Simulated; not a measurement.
# Layer-resolved density of states of O/Cu(111)

The density of states of O/Cu(111), projected onto the atoms of each layer (PBE, 6 × 6 k-points in the plane). Symbols along the top name the layers, the dashed line is the Fermi level. The brightest or darkest 1 % of values share one colour.

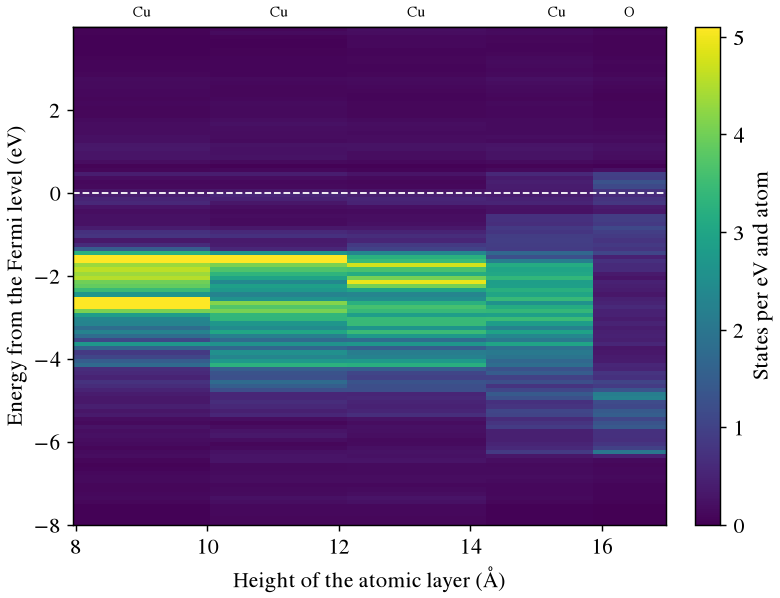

Within 1 eV of the Fermi level the O layer at 16.4 Å has the most states, 0.67 per eV and atom, and the Cu layer at 13.2 Å the fewest, 0.23. There is one O atom to 11.3 Å² of surface. O sits on the upper face alone, in fcc hollows; whether it would rather sit elsewhere isn't told here. The lower face is bare.

Unless a measurement is named, the values are calculated.

Measured cost: 6.8 min on 4 threads of Arm Neoverse V1, shared host (relaxation of atoms and DOS, PBE, Cu8O, 18 atoms, k-mesh 6×6×1, cutoff 420 eV).
